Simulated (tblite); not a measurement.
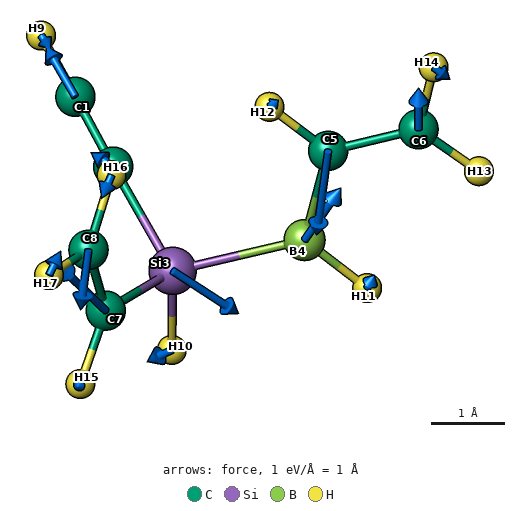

Starting geometry of C6H9BSi with the computed forces as blue arrows. Style: ball-and-stick. Shown from a free direction.

Level of theory: tblite 0.8.0, GFN2-xTB geometry optimisation, gas phase. 

**What follows when this structure is relaxed?**

It isn't relaxed: the largest force vector, on a C atom, is 1.55 eV/Å. The final displacements have little in common with the starting forces (cosine between the two patterns 0.11). Over 129 geometry steps the energy falls by 0.226 eV. The largest move after the best rigid fit is that of an H atom, 1.46 Å. Largest moves by element: H 1.46 Å, C 0.76 Å, B 0.24 Å, Si 0.16 Å. Among the contacts that change: C–Si 1.846 → 1.900 Å, C–Si 1.823 → 1.863 Å, B–C 1.583 → 1.546 Å, B–Si 1.929 → 1.963 Å. Among the angles between lasting bonds that change: B–Si–H 108.8° → 117.6°, C–Si–C 109.9° → 105.3°, C–Si–H 108.5° → 104.1°. Among other motions, groups turn about C–Si by about 50°, B–Si by about 35°. The run took 0.98 s on 1 thread of Arm Neoverse V1, with other jobs on the host.
